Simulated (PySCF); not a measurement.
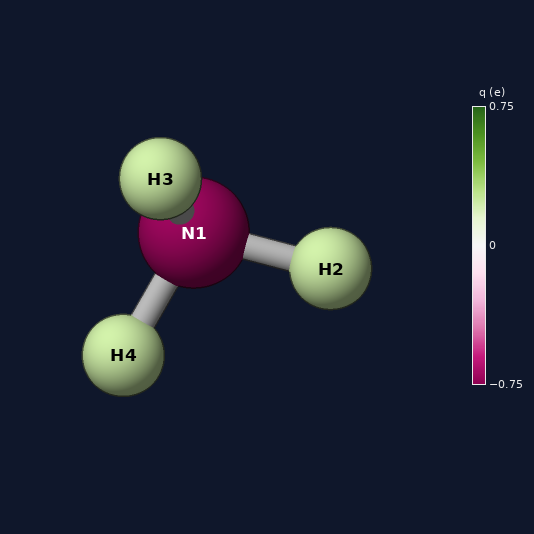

Atoms are coloured by their Mulliken charges. Computed geometry: PBE0-D3(BJ)/def2-SVP optimisation. No frequency run is at hand to confirm it as a minimum. Method: PBE0/IGLO-III, gas phase (PySCF 2.14.0).

List the Mulliken charges.

```tsv
atom	value (e)
N1	−0.71
H2	0.24
H3	0.24
H4	0.24
```

Mulliken values depend strongly on the basis set and can even reverse the polarity of a bond.

The PBE0/IGLO-III NMR shielding run behind this (4 atoms in its input) took 0.92 s on one thread of Arm Neoverse V2, with a peak memory of 0.28 GiB. The host was shared, so the time is rough.
